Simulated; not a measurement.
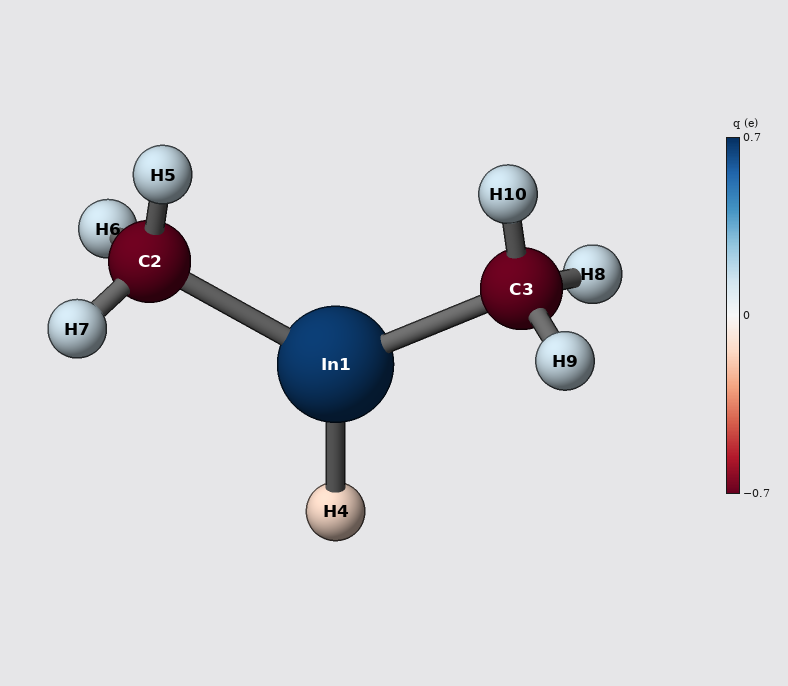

Atoms are coloured by their Mulliken charges. Computed geometry: PBE0-D4/def2-TZVP optimisation. Method: RKS PBE0-D4/def2-TZVP, core potentials on In.

Which atom carries the highest charge (most positive or least negative)?

Answer. In1 (0.66 e).

And the lowest?

Answer. C2, C3 (−0.69 e).

Give the Mulliken charges atom by atom.

| atom | value (e) |
| --- | --- |
| In1 | 0.66 |
| C2 | −0.69 |
| C3 | −0.69 |
| H4 | −0.13 |
| H5 | 0.14 |
| H6 | 0.14 |
| H7 | 0.14 |
| H8 | 0.14 |
| H9 | 0.14 |
| H10 | 0.14 |

Mulliken values depend strongly on the basis set and can even reverse the polarity of a bond.

Run time: a run of the PBE0-D4/def2-TZVP vibrational analysis behind this (10 atoms in its input) needed 45 s of wall time on 8 threads of Arm Neoverse V2. The host was shared, and the program was a development build.
